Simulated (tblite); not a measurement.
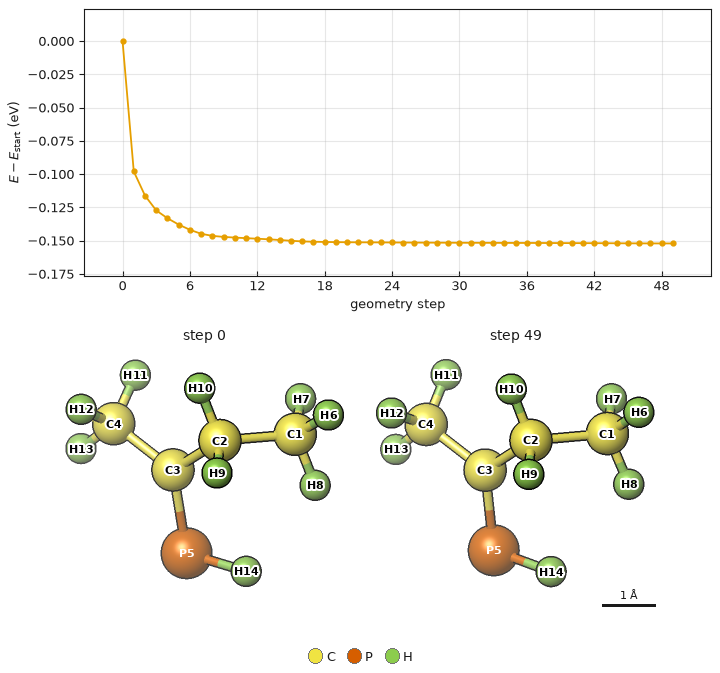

First and last geometry of a relaxation of C4H9P, with the history of the run. The picture is a ball-and-stick view, seen at a tilt.

Theory: GFN2-xTB geometry optimisation, dihedral held, gas phase (tblite 0.8.0). 

### What do the curves and the structures tell?

It converged. Over 49 geometry steps the energy falls by 0.152 eV. H14 moves most after the best rigid fit: 0.12 Å. Largest moves by element: H 0.12 Å, P 0.09 Å, C 0.03 Å. Among the contacts that change: C3–P5 1.753 → 1.682 Å, C2–C3 1.537 → 1.504 Å, P5–H14 1.421 → 1.403 Å, C1–H6 1.106 → 1.088 Å. Among the angles between lasting bonds that change: C2–C3–P5 121.9° → 125.1°, C4–C3–P5 121.7° → 119.1°. Cost: 0.36 s on 1 thread of Arm Neoverse V1, on a shared host.
